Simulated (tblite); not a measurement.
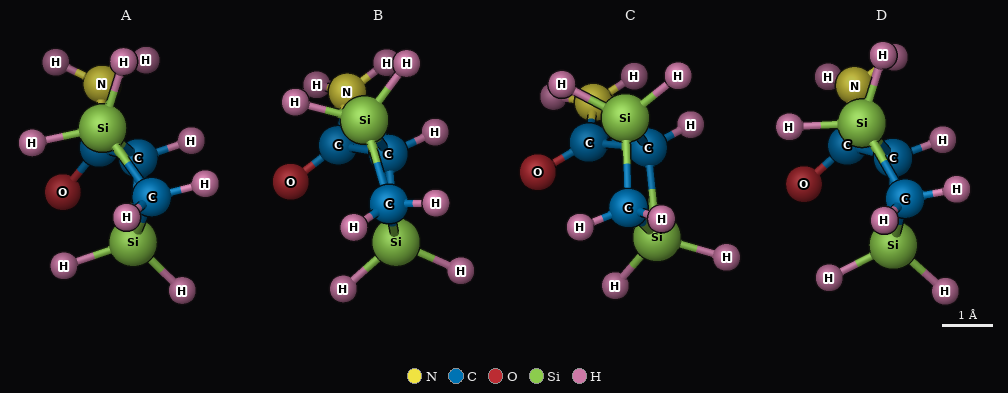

4 geometries from one relaxation of C$_{3}$H$_{9}$NOSi$_{2}$, in shuffled order. A ball-and-stick model, seen from a free direction.

Method: GFN2-xTB geometry optimisation, gas phase in tblite. 

Question: Put them in the order of the run, from the start to the converged end.

Answer: A, D, B, C. They are steps 0, 20, 55, 101, at +33.3 kcal/mol, +3.84 kcal/mol, +1.10 kcal/mol relative to the last. The largest moves after the best rigid fit, 1.39 Å, are those of H atoms. Largest moves by element: H 1.39 Å, O 1.32 Å, C 0.60 Å, N 0.46 Å, Si 0.46 Å. Near-neighbour distances that change, for instance: C–N 1.439 → 1.361 Å, C–Si 1.863 → 1.937 Å, C–O 1.279 → 1.220 Å, H–N 1.059 → 1.006 Å. Bond angles that change, for instance: H–C–H 117.4° → 106.9°, C–Si–H 107.1° → 116.9°, C–Si–H 108.2° → 116.9°. Among other motions, torsion angles change about C–N by about 50°, C–Si by about 50°, C–Si by about 45°. Over 101 geometry steps the energy falls by 33.3 kcal/mol.

Time and hardware: the GFN2-xTB geometry optimisation behind this (16 atoms in its input) took 0.57 s of wall time on one thread of AMD EPYC 9R45, with a peak memory of 0.18 GiB. The host was shared, so the time is rough.
